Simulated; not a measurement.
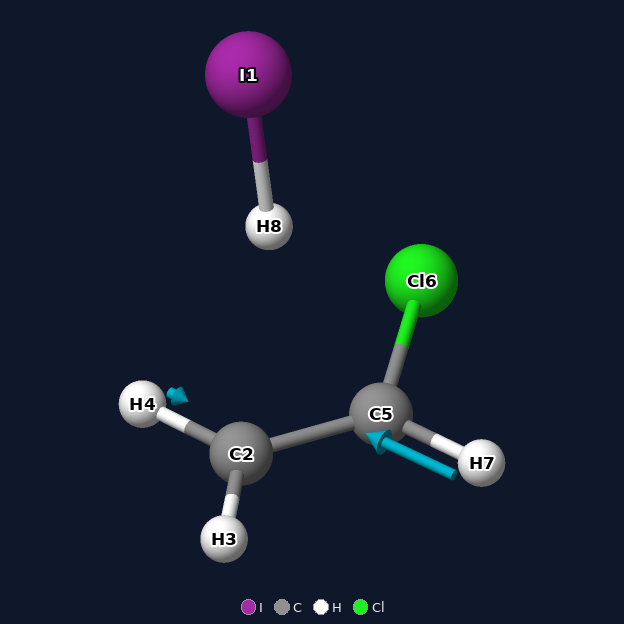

The arrows show one normal mode. Harmonic vibrations computed with RKS PBE0-D4/def2-TZVP, core potentials on I at a stationary point of the same level.

### Describe the motion.

Mostly C–H stretching.

### Estimate its harmonic wavenumber.

3218 cm⁻¹; it is mode 17 of 18 counted from the lowest.

Run time: the PBE0-D4/def2-TZVP vibrational analysis behind this (8 atoms in its input) took 45 s of wall time on 4 threads of Intel Xeon 6975P-C. The host was shared with other jobs. The program was a development build.
